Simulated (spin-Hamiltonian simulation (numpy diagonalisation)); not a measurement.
# Powder EPR of a carbon triplet at 9.8 GHz

A spin Hamiltonian for a carbon centre with spin 1, solved numerically at 9.8 GHz and averaged over a powder, gives this EPR spectrum. It is a simulation with set parameters, not a fit to a sample.

Parameters: spin S = 1; g = 2.0037; D = 2070 MHz; E = 660 MHz; A⊥(¹³C) = 36.7 MHz and A∥(¹³C) = 63.5 MHz for the 1.1 % of C atoms that are ¹³C; line width 3.7 mT from peak to peak.

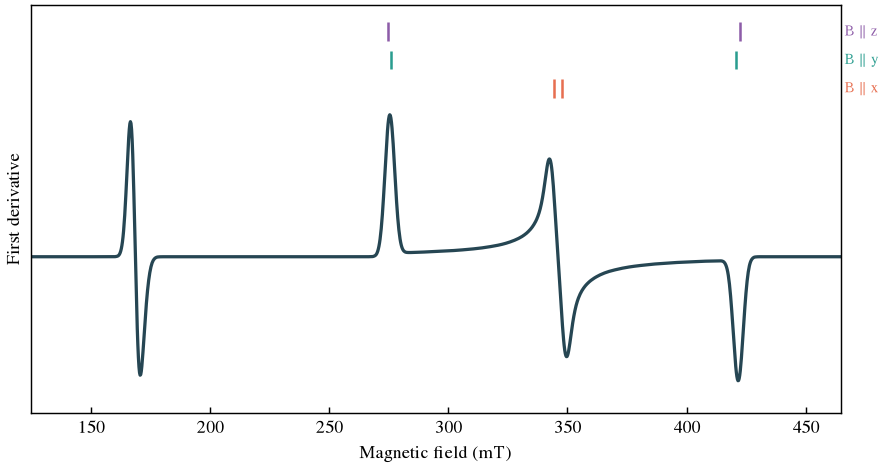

The marks above the curve show where single crystallites absorb with the field along the named axis, hyperfine splitting left out. Zero-field splitting gives two transitions instead of one. With the field along z they lie 274.6 to 422.6 mT, 148.0 mT apart; for this axis the step is 2|D|/(g μ_B), so |D| = 2070 MHz.
